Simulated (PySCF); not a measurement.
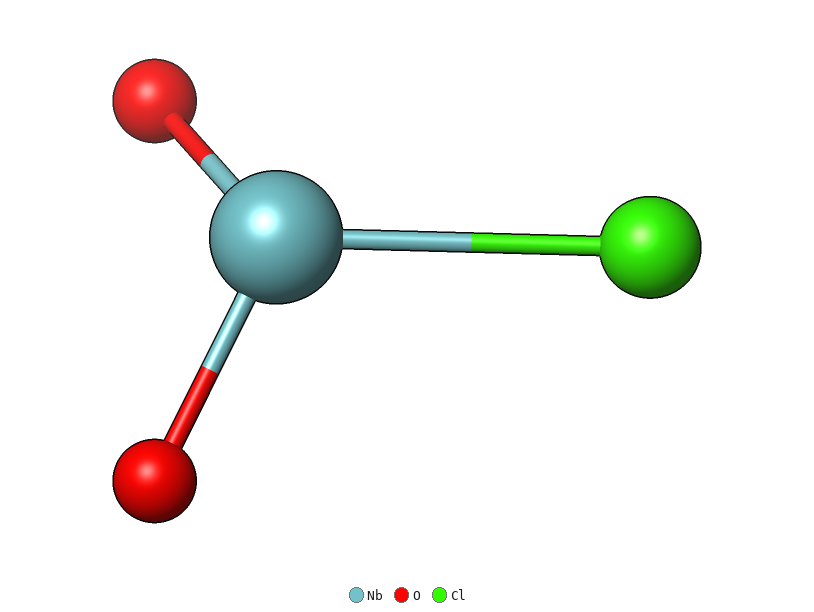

A ball-and-stick model of a molecule. Every bond is drawn as one stick, whatever its order.

Charge 0, singlet. The geometry was computed by an optimisation with B3LYP/def2-SVP with core potentials.

> Which formula does it have?

NbClO2, 4 atoms: 1 niobium, 1 chlorine and 2 oxygen.

> How many bonds of each kind are drawn?

2 Nb–O, 1 Cl–Nb. Sticks follow a distance rule.

> Which point group does it belong to?

Cs.

The search tried a few shapes and spins; others may lie lower.

The calculation behind this (4 atoms in its input) took 42 s (wall time) on 4 threads (processor not recorded).
